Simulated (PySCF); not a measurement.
**CH6FNSi: geometry relaxation**

CH6FNSi, SMILES CN[SiH2]F, computed with PBE0-D3(BJ)/def2-SVPD geometry optimisation, gas phase (PySCF 2.14.0).

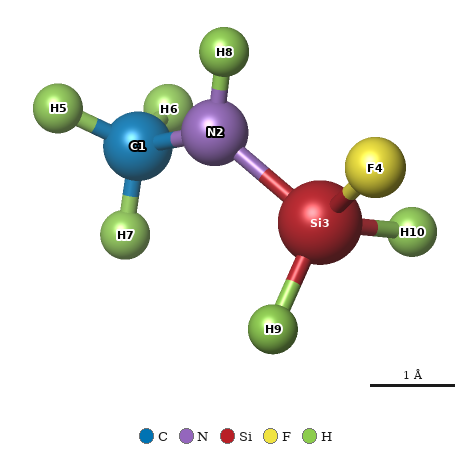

*The input geometry (ball-and-stick view, seen at a tilt; atoms are numbered from 1 in the order of the input).*

Bond lengths as drawn: C–H 1.09 to 1.10 Å, C–N 1.44 Å, F–Si 1.61 Å, H–N 1.01 Å, H–Si 1.45 to 1.46 Å and N–Si 1.71 Å.

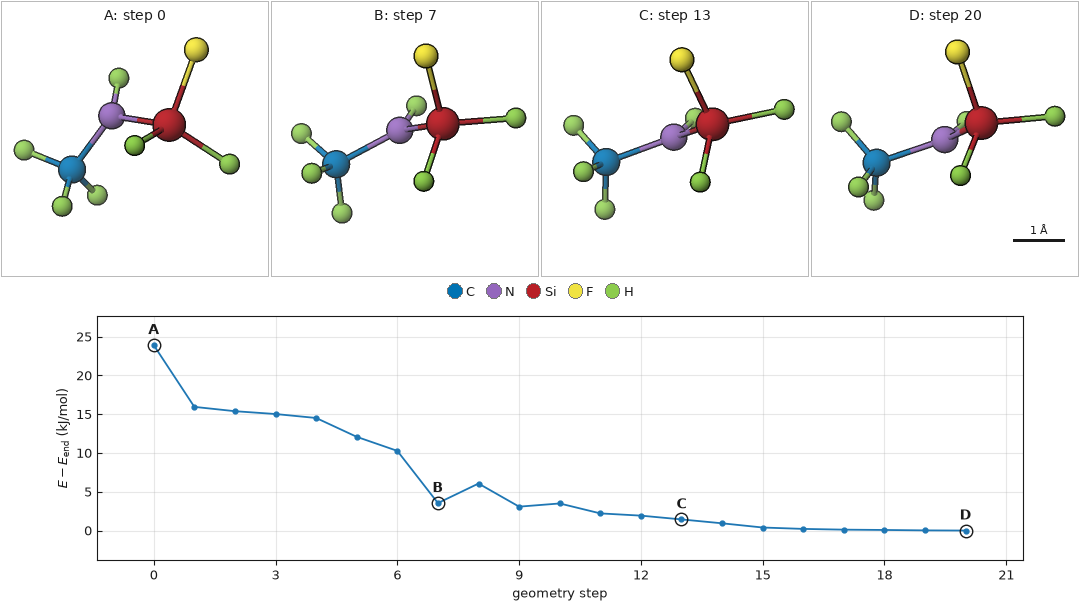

*Frames of the relaxation (ball-and-stick view, seen at a tilt) above the curves, on which the letters mark them (steps are counted from 0).*

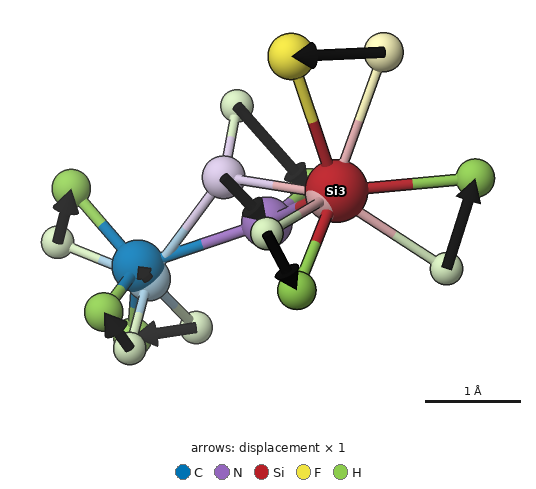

*Start (faint) and end (solid) with the displacements as black arrows, at true length (ball-and-stick view, seen at a tilt). The two geometries are laid on each other by the best rigid fit.*

The largest move after the best rigid fit is that of H8, 1.24 Å. By element the largest moves are H 1.24 Å, F 1.07 Å, N 0.72 Å, C 0.19 Å, Si 0.07 Å. Distances before and after: Si3–F4 1.608 → 1.648 Å, Si3–H9 1.455 → 1.486 Å, Si3–H10 1.461 → 1.484 Å, C1–H5 1.092 → 1.103 Å. Among the angles that change: N2–Si3–F4 103.0° → 114.5°, N2–Si3–H10 117.8° → 108.2°, F4–Si3–H9 108.0° → 104.4°. After 20 geometry steps the energy has fallen by 23.9 kJ/mol. Largest force component: 0.87 eV/Å at the start, 0.022 eV/Å at the end. (Atoms are counted from 1 in the order of the input.)

These pictures come from the run below.

Input file
```
{"job": {"xc": "PBE0", "basis": "def2-SVPD", "d3": "d3bj", "grid": 2, "kind": "geom"}, "charge": 0, "multiplicity": 1}
C     -1.316967    -0.545319     0.006385
N     -0.268296     0.371300     0.378536
Si     1.353885     0.260239    -0.145660
F      2.059708     1.501393     0.594573
H     -2.061080    -0.610451     0.802845
H     -1.825633    -0.248302    -0.917786
H     -0.885039    -1.531782    -0.146842
H     -0.625402     1.284923     0.617204
H      1.941021    -0.965093     0.374427
H      1.627802     0.483092    -1.563682
```

The first line tells a small driver script what to run in PySCF; the rest is the geometry in Å.

Launched with:
```bash
OMP_NUM_THREADS=1 python <driver script> task.json out
```

Log
```
step   0  E = -485.31993104  max force = 0.016837
step   1  E = -485.32296189  max force = 0.003479
step   2  E = -485.32317441  max force = 0.001372
step   3  E = -485.32331337  max force = 0.001432
step   4  E = -485.32350755  max force = 0.002213
step   5  E = -485.32443352  max force = 0.007815
step   6  E = -485.32512317  max force = 0.006082
step   7  E = -485.32768705  max force = 0.004126
step   8  E = -485.32672783  max force = 0.007141
step   9  E = -485.32786312  max force = 0.004505
step  10  E = -485.32770615  max force = 0.003005
step  11  E = -485.32819410  max force = 0.001265
step  12  E = -485.32830400  max force = 0.000991
step  13  E = -485.32849022  max force = 0.001092
step  14  E = -485.32868090  max force = 0.001550
step  15  E = -485.32888758  max force = 0.001980
step  16  E = -485.32895604  max force = 0.001471
step  17  E = -485.32899270  max force = 0.001067
step  18  E = -485.32900813  max force = 0.000791
step  19  E = -485.32902861  max force = 0.000384
step  20  E = -485.32903712  max force = 0.000430
optimisation converged
```

Trajectory as extended XYZ (Å, eV, eV/Å), 21 frames, from step=0 to step=20
```
10
Properties=species:S:1:pos:R:3:forces:R:3 step=0 energy=-13206.22799
C    -1.3170   -0.5453    0.0064    0.1759   0.2766   0.0502
N    -0.2683    0.3713    0.3785   -0.4139   0.0340  -0.0503
Si    1.3539    0.2602   -0.1457   -0.5207   0.0405   0.2535
F     2.0597    1.5014    0.5946    0.6476   0.8658   0.4835
H    -2.0611   -0.6105    0.8028   -0.2161  -0.1611   0.1610
H    -1.8256   -0.2483   -0.9178   -0.1876  -0.0420  -0.2448
H    -0.8850   -1.5318   -0.1468    0.0011  -0.4652  -0.0469
H    -0.6254    1.2849    0.6172    0.1629   0.2142   0.0325
H     1.9410   -0.9651    0.3744    0.2731  -0.6849   0.0006
H     1.6278    0.4831   -1.5637    0.0778  -0.0777  -0.6392
10
Properties=species:S:1:pos:R:3:forces:R:3 step=1 energy=-13206.31046
C    -1.2993   -0.5410    0.0259   -0.0686  -0.0427  -0.0032
N    -0.2845    0.4282    0.3679    0.0518   0.0999   0.0655
Si    1.3721    0.3129   -0.0663    0.0973   0.0023  -0.1789
F     2.1380    1.5508    0.6936   -0.0951  -0.1605  -0.0372
H    -2.0532   -0.6264    0.8243    0.0218  -0.0051  -0.0116
H    -1.8280   -0.3069   -0.9159    0.0219  -0.0175   0.0208
H    -0.8489   -1.5385   -0.0949    0.0202   0.0402   0.0197
H    -0.6349    1.3555    0.5741   -0.0278  -0.0124  -0.0019
H     1.9429   -0.9939    0.3676   -0.0451   0.0269   0.0742
H     1.6661    0.4930   -1.5224    0.0235   0.0689   0.0526
10
Properties=species:S:1:pos:R:3:forces:R:3 step=2 energy=-13206.31624
C    -1.2893   -0.5359    0.0296   -0.0706   0.0100   0.0431
N    -0.2907    0.4509    0.3708    0.0618   0.0056  -0.0315
Si    1.3591    0.3068   -0.0814    0.0666   0.0458  -0.0051
F     2.1439    1.5146    0.6993    0.0068  -0.0257  -0.0142
H    -2.0448   -0.6311    0.8244    0.0003  -0.0030  -0.0016
H    -1.8149   -0.3218   -0.9176   -0.0002  -0.0059   0.0022
H    -0.8149   -1.5227   -0.0782    0.0045  -0.0114   0.0084
H    -0.6430    1.3776    0.5754   -0.0326  -0.0354  -0.0246
H     1.8961   -1.0100    0.3613   -0.0385  -0.0151   0.0060
H     1.6689    0.5052   -1.5296    0.0018   0.0350   0.0174
10
Properties=species:S:1:pos:R:3:forces:R:3 step=3 energy=-13206.32003
C    -1.2982   -0.5368    0.0382    0.0730  -0.0497   0.0484
N    -0.2857    0.4486    0.3469   -0.0418   0.0285  -0.0646
Si    1.3680    0.3103   -0.0965   -0.0416  -0.0589   0.0736
F     2.1482    1.4930    0.7213    0.0499   0.0617   0.0108
H    -2.0437   -0.6116    0.8440   -0.0044   0.0175   0.0116
H    -1.8333   -0.3423   -0.9072   -0.0003   0.0138  -0.0066
H    -0.8286   -1.5276   -0.0517   -0.0157  -0.0243  -0.0033
H    -0.6408    1.3744    0.5480   -0.0089   0.0210  -0.0194
H     1.8787   -1.0175    0.3424   -0.0087  -0.0337  -0.0460
H     1.7055    0.5431   -1.5314   -0.0015   0.0241  -0.0044
10
Properties=species:S:1:pos:R:3:forces:R:3 step=4 energy=-13206.32531
C    -1.2978   -0.5408    0.0538    0.0989  -0.0472   0.0618
N    -0.2860    0.4581    0.3216   -0.0409   0.0164  -0.0766
Si    1.3704    0.3145   -0.1117   -0.1138  -0.0882   0.1022
F     2.1622    1.4606    0.7448    0.0784   0.0905   0.0480
H    -2.0381   -0.5851    0.8664   -0.0146   0.0139   0.0065
H    -1.8375   -0.3806   -0.8951   -0.0092   0.0092  -0.0099
H    -0.8282   -1.5346   -0.0014   -0.0101  -0.0030  -0.0057
H    -0.6471    1.3846    0.5082   -0.0013   0.0235  -0.0306
H     1.8408   -1.0377    0.2981    0.0118  -0.0224  -0.0700
H     1.7315    0.5946   -1.5308    0.0008   0.0073  -0.0258
10
Properties=species:S:1:pos:R:3:forces:R:3 step=5 energy=-13206.35051
C    -1.2801   -0.5602    0.1704    0.1487  -0.0242   0.1099
N    -0.3029    0.5098    0.1381   -0.0029   0.0593  -0.1867
Si    1.3724    0.3413   -0.2046   -0.4019  -0.1405   0.1504
F     2.2186    1.1904    0.9088    0.1834  -0.0085   0.2378
H    -2.0072   -0.3932    0.9786   -0.0270  -0.0203  -0.0078
H    -1.8340   -0.6736   -0.7759   -0.0313   0.0068  -0.0128
H    -0.7803   -1.5186    0.3812   -0.0194   0.0576  -0.0454
H    -0.7132    1.4321    0.2026    0.0502   0.0391  -0.0626
H     1.5959   -1.1272   -0.0853    0.2078   0.0685  -0.0449
H     1.9012    0.9327   -1.4600   -0.1077  -0.0379  -0.1381
10
Properties=species:S:1:pos:R:3:forces:R:3 step=6 energy=-13206.36927
C    -1.2783   -0.5578    0.1907    0.0985   0.0078   0.1003
N    -0.3078    0.5149    0.0991    0.0011   0.0351  -0.1494
Si    1.3710    0.3395   -0.2105   -0.3127  -0.0805   0.0977
F     2.2292    1.1183    0.9483    0.1282  -0.0548   0.1857
H    -2.0072   -0.3499    0.9878   -0.0238  -0.0314  -0.0010
H    -1.8315   -0.7212   -0.7488   -0.0277   0.0033  -0.0048
H    -0.7774   -1.5027    0.4515   -0.0017   0.0579  -0.0453
H    -0.7210    1.4379    0.1313    0.0529   0.0175  -0.0626
H     1.5934   -1.1323   -0.1573    0.1723   0.0657  -0.0111
H     1.8997    0.9869   -1.4381   -0.0871  -0.0206  -0.1095
10
Properties=species:S:1:pos:R:3:forces:R:3 step=7 energy=-13206.43904
C    -1.2715   -0.5238    0.2883   -0.0754   0.0713   0.0056
N    -0.3314    0.5024   -0.1145   -0.1145  -0.0199   0.0449
Si    1.3581    0.3177   -0.2423    0.2122   0.1258  -0.0200
F     2.2071    0.7091    1.1171   -0.0940  -0.0647  -0.0384
H    -1.9999   -0.1328    1.0145    0.0206  -0.0319   0.0313
H    -1.8324   -0.9339   -0.5684   -0.0140   0.0016   0.0171
H    -0.7471   -1.3568    0.7730    0.0253  -0.0376   0.0004
H    -0.7462    1.4146   -0.2513    0.0470  -0.0096  -0.0593
H     1.6487   -1.1155   -0.4926    0.0148  -0.0358   0.0186
H     1.8848    1.2526   -1.2699   -0.0219   0.0008  -0.0003
10
Properties=species:S:1:pos:R:3:forces:R:3 step=8 energy=-13206.41294
C    -1.2588   -0.4825    0.3674   -0.1285   0.0190  -0.1871
N    -0.3454    0.4429   -0.2767   -0.1873   0.0286   0.3672
Si    1.3511    0.2923   -0.2800    0.3634   0.1130  -0.0920
F     2.1345    0.3916    1.1732   -0.3023  -0.0295  -0.0798
H    -1.9799    0.0484    1.0064    0.0298  -0.0237   0.0434
H    -1.8291   -1.0720   -0.3698   -0.0283  -0.0203   0.0265
H    -0.7165   -1.1877    1.0105    0.0409  -0.0151  -0.0003
H    -0.7666    1.3226   -0.5444    0.0942  -0.0008   0.0121
H     1.7072   -1.0622   -0.7718    0.0925  -0.0260   0.0347
H     1.8737    1.4401   -1.0610    0.0257  -0.0453  -0.1246
10
Properties=species:S:1:pos:R:3:forces:R:3 step=9 energy=-13206.44383
C    -1.2700   -0.5035    0.3293   -0.0585   0.0461  -0.0725
N    -0.3375    0.4737   -0.1982   -0.1060  -0.0188   0.1576
Si    1.3577    0.3059   -0.2629    0.2317   0.0770  -0.0185
F     2.1674    0.5538    1.1550   -0.1625  -0.0266  -0.0452
H    -1.9862   -0.0411    1.0248    0.0275  -0.0119   0.0332
H    -1.8455   -0.9987   -0.4708   -0.0152   0.0019   0.0135
H    -0.7380   -1.2846    0.8880    0.0295  -0.0171  -0.0081
H    -0.7485    1.3739   -0.4068    0.0374  -0.0117  -0.0325
H     1.6931   -1.0951   -0.6221    0.0156  -0.0176   0.0030
H     1.8779    1.3493   -1.1825    0.0006  -0.0213  -0.0303
10
Properties=species:S:1:pos:R:3:forces:R:3 step=10 energy=-13206.43956
C    -1.2919   -0.4985    0.3158    0.0775  -0.0257  -0.0044
N    -0.3301    0.4620   -0.1886    0.0524  -0.1291   0.0468
Si    1.3708    0.3031   -0.2574    0.0466  -0.0979   0.0943
F     2.1333    0.5985    1.1744   -0.0296   0.1402  -0.0333
H    -1.9664   -0.0589    1.0656    0.0291   0.0544   0.0150
H    -1.9118   -0.9319   -0.4872    0.0049   0.0443  -0.0006
H    -0.7702   -1.3303    0.8107    0.0085   0.0163  -0.0373
H    -0.7035    1.3749   -0.4091   -0.1178  -0.0169  -0.0564
H     1.7965   -1.0965   -0.5273   -0.1545   0.0117  -0.1205
H     1.8436    1.3111   -1.2430    0.0829   0.0027   0.0964
10
Properties=species:S:1:pos:R:3:forces:R:3 step=11 energy=-13206.45284
C    -1.2789   -0.5007    0.3205    0.0480   0.0021   0.0199
N    -0.3322    0.4691   -0.1915    0.0379  -0.0122  -0.0196
Si    1.3679    0.3030   -0.2631   -0.0477  -0.0270   0.0650
F     2.1236    0.6001    1.1707    0.0022   0.0043  -0.0153
H    -1.9562   -0.0519    1.0624    0.0060  -0.0034   0.0240
H    -1.8933   -0.9496   -0.4776   -0.0081   0.0256  -0.0032
H    -0.7472   -1.3183    0.8280   -0.0051   0.0071  -0.0337
H    -0.7270    1.3750   -0.4058   -0.0311  -0.0182  -0.0391
H     1.7241   -1.1074   -0.5719   -0.0140   0.0273  -0.0113
H     1.8896    1.3141   -1.2178    0.0119  -0.0057   0.0134
10
Properties=species:S:1:pos:R:3:forces:R:3 step=12 energy=-13206.45583
C    -1.2736   -0.4918    0.3267   -0.0003   0.0083   0.0130
N    -0.3356    0.4673   -0.2178    0.0510  -0.0159   0.0019
Si    1.3642    0.2966   -0.2635   -0.0357   0.0154   0.0356
F     2.0966    0.5623    1.1879   -0.0028   0.0000  -0.0085
H    -1.9319   -0.0333    1.0801    0.0051  -0.0089   0.0200
H    -1.9068   -0.9465   -0.4530   -0.0143   0.0190   0.0018
H    -0.7326   -1.3054    0.8299   -0.0032  -0.0060  -0.0276
H    -0.7322    1.3674   -0.4513   -0.0219  -0.0151  -0.0296
H     1.7228   -1.1071   -0.5935   -0.0001   0.0051  -0.0046
H     1.8993    1.3240   -1.1917    0.0221  -0.0018  -0.0020
10
Properties=species:S:1:pos:R:3:forces:R:3 step=13 energy=-13206.46089
C    -1.2694   -0.4722    0.3329   -0.0561  -0.0020   0.0178
N    -0.3373    0.4575   -0.2655    0.0494  -0.0001  -0.0176
Si    1.3619    0.2836   -0.2591   -0.0416   0.0467  -0.0059
F     2.0293    0.5236    1.2254    0.0500   0.0097   0.0214
H    -1.8595   -0.0053    1.1374    0.0032  -0.0100   0.0065
H    -1.9673   -0.8958   -0.4077   -0.0177   0.0135   0.0079
H    -0.7220   -1.3095    0.7870   -0.0001  -0.0244  -0.0195
H    -0.7343    1.3450   -0.5427   -0.0067  -0.0119  -0.0091
H     1.7368   -1.1124   -0.5975    0.0064  -0.0268   0.0065
H     1.9322    1.3192   -1.1563    0.0133   0.0052  -0.0082
10
Properties=species:S:1:pos:R:3:forces:R:3 step=14 energy=-13206.46608
C    -1.2715   -0.4640    0.3293   -0.0740  -0.0086   0.0298
N    -0.3355    0.4552   -0.2770    0.0253   0.0025  -0.0632
Si    1.3627    0.2787   -0.2482   -0.0224   0.0534  -0.0285
F     2.0084    0.5600    1.2377    0.0797   0.0111   0.0533
H    -1.7962   -0.0214    1.1919    0.0048  -0.0047  -0.0069
H    -2.0261   -0.8192   -0.3909   -0.0114   0.0124   0.0094
H    -0.7338   -1.3458    0.7028    0.0028  -0.0375  -0.0109
H    -0.7333    1.3351   -0.5769    0.0111  -0.0033   0.0024
H     1.7389   -1.1254   -0.5461   -0.0066  -0.0471   0.0156
H     1.9566    1.2803   -1.1687   -0.0093   0.0217  -0.0010
10
Properties=species:S:1:pos:R:3:forces:R:3 step=15 energy=-13206.47171
C    -1.2821   -0.4522    0.3199   -0.0470  -0.0298   0.0353
N    -0.3270    0.4422   -0.2945   -0.0482   0.0058  -0.1018
Si    1.3698    0.2724   -0.2196    0.0688   0.0109  -0.0381
F     1.9990    0.6502    1.2535    0.0447   0.0231   0.0262
H    -1.6793   -0.0701    1.2759    0.0049   0.0088  -0.0271
H    -2.1318   -0.6585   -0.3496    0.0135   0.0158   0.0045
H    -0.7966   -1.4145    0.5323    0.0000  -0.0364   0.0095
H    -0.7186    1.3074   -0.6430    0.0305   0.0073   0.0381
H     1.7496   -1.1486   -0.4237   -0.0332  -0.0372   0.0270
H     1.9873    1.2051   -1.1973   -0.0340   0.0315   0.0264
10
Properties=species:S:1:pos:R:3:forces:R:3 step=16 energy=-13206.47357
C    -1.2852   -0.4604    0.3127   -0.0254   0.0086   0.0169
N    -0.3248    0.4442   -0.2808   -0.0221  -0.0430  -0.0757
Si    1.3731    0.2760   -0.2146    0.0563   0.0072  -0.0074
F     2.0241    0.6806    1.2434    0.0160   0.0074  -0.0033
H    -1.6931   -0.0875    1.2673    0.0032   0.0005  -0.0043
H    -2.1279   -0.6549   -0.3685    0.0031   0.0033  -0.0028
H    -0.8046   -1.4272    0.5184    0.0082  -0.0025  -0.0002
H    -0.7133    1.3158   -0.6157    0.0072   0.0118   0.0319
H     1.7424   -1.1514   -0.3995   -0.0245  -0.0131   0.0239
H     1.9795    1.1984   -1.2087   -0.0220   0.0198   0.0210
10
Properties=species:S:1:pos:R:3:forces:R:3 step=17 energy=-13206.47457
C    -1.2882   -0.4666    0.3045   -0.0058   0.0243   0.0038
N    -0.3226    0.4413   -0.2764   -0.0016  -0.0441  -0.0549
Si    1.3764    0.2777   -0.2078    0.0323   0.0200   0.0198
F     2.0407    0.7117    1.2372   -0.0146  -0.0097  -0.0238
H    -1.6945   -0.1038    1.2633    0.0007  -0.0063   0.0067
H    -2.1313   -0.6442   -0.3804    0.0009  -0.0053  -0.0013
H    -0.8128   -1.4392    0.4951    0.0025   0.0036   0.0032
H    -0.7077    1.3188   -0.5998   -0.0026   0.0096   0.0271
H     1.7383   -1.1551   -0.3675   -0.0109   0.0070   0.0129
H     1.9721    1.1930   -1.2141   -0.0010   0.0009   0.0064
10
Properties=species:S:1:pos:R:3:forces:R:3 step=18 energy=-13206.47499
C    -1.2877   -0.4685    0.3017   -0.0031   0.0243   0.0025
N    -0.3228    0.4383   -0.2822    0.0079  -0.0370  -0.0406
Si    1.3768    0.2787   -0.2067    0.0115   0.0233   0.0249
F     2.0379    0.7164    1.2386   -0.0162  -0.0096  -0.0179
H    -1.6918   -0.1048    1.2611   -0.0004  -0.0058   0.0062
H    -2.1322   -0.6464   -0.3814    0.0000  -0.0053  -0.0012
H    -0.8122   -1.4411    0.4925    0.0024   0.0046   0.0010
H    -0.7070    1.3189   -0.5987   -0.0072   0.0058   0.0232
H     1.7374   -1.1548   -0.3606   -0.0004   0.0076   0.0039
H     1.9719    1.1970   -1.2104    0.0055  -0.0079  -0.0020
10
Properties=species:S:1:pos:R:3:forces:R:3 step=19 energy=-13206.47554
C    -1.2856   -0.4707    0.2961   -0.0040   0.0066   0.0073
N    -0.3235    0.4319   -0.2987    0.0180  -0.0112  -0.0183
Si    1.3765    0.2807   -0.2035   -0.0171   0.0183   0.0198
F     2.0220    0.7261    1.2459   -0.0097  -0.0016  -0.0016
H    -1.6762   -0.1079    1.2615   -0.0029  -0.0021   0.0006
H    -2.1387   -0.6440   -0.3773   -0.0018  -0.0035  -0.0003
H    -0.8117   -1.4456    0.4793   -0.0005   0.0021  -0.0005
H    -0.7078    1.3172   -0.6024   -0.0062   0.0012   0.0129
H     1.7377   -1.1535   -0.3441    0.0122   0.0047  -0.0089
H     1.9775    1.1993   -1.2028    0.0118  -0.0144  -0.0110
10
Properties=species:S:1:pos:R:3:forces:R:3 step=20 energy=-13206.47578
C    -1.2846   -0.4724    0.2933   -0.0026  -0.0042   0.0083
N    -0.3240    0.4281   -0.3073    0.0116   0.0025  -0.0072
Si    1.3762    0.2828   -0.2019   -0.0221   0.0058   0.0109
F     2.0105    0.7323    1.2506   -0.0016   0.0050   0.0068
H    -1.6697   -0.1091    1.2609   -0.0023   0.0006  -0.0020
H    -2.1413   -0.6449   -0.3756   -0.0014  -0.0016  -0.0003
H    -0.8114   -1.4479    0.4747    0.0000   0.0000  -0.0011
H    -0.7092    1.3157   -0.6032   -0.0022   0.0005   0.0043
H     1.7418   -1.1506   -0.3376    0.0120   0.0019  -0.0099
H     1.9820    1.1995   -1.2000    0.0087  -0.0105  -0.0098
```

Summary

- outcome: converged
- total energy: −485.329037 hartree
- dipole moment: 2.31 D
- point group: C1
- hardware: 1 CPU thread, shared host
- wall time: 4.6 min
- peak memory: 0.56 GiB

Hardware used: one thread of Intel Xeon Platinum 8259CL. The machine was shared with other jobs.
